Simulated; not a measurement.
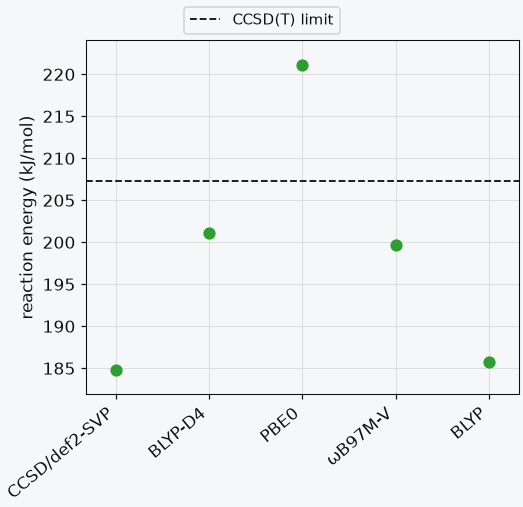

Electronic reaction energy of CH₆F₂Si₂ (C[SiH2][SiH](F)F) → CH₄F₂Si (C[SiH](F)F) + SiH₂ ([SiH2]) [singlet] (SMILES in brackets) at several levels (functionals in def2-TZVPP unless a basis is named), isolated molecules at PBE0-D4 triple-zeta geometries, minima by their frequencies, no zero-point or thermal terms. The line is frozen-core CCSD(T) at the basis limit (MP2 extrapolated from triple and quadruple zeta, plus CCSD(T) less MP2 in a smaller set). No dispersion term is added to PBE0 and BLYP. The distance of CCSD/def2-SVP to the limit includes basis error. The limit lies 7.8 kJ/mol from CCSD(T)/def2-TZVPP, so the line itself is uncertain by a part of that.

What range do the values span, the line included?

Answer. From 184.8 kJ/mol (CCSD/def2-SVP) to 221.1 kJ/mol (PBE0).

What do zero-point energy and temperature add?

Answer. Zero-point change −15.1 kJ/mol; at 298.15 K and 1 bar the CCSD(T) limit plus thermal terms gives an enthalpy of reaction of 195.3 and a free energy of 153.0 kJ/mol (harmonic PBE0-D4 modes, ideal gas).

Caveats: one conformer of each flexible molecule.
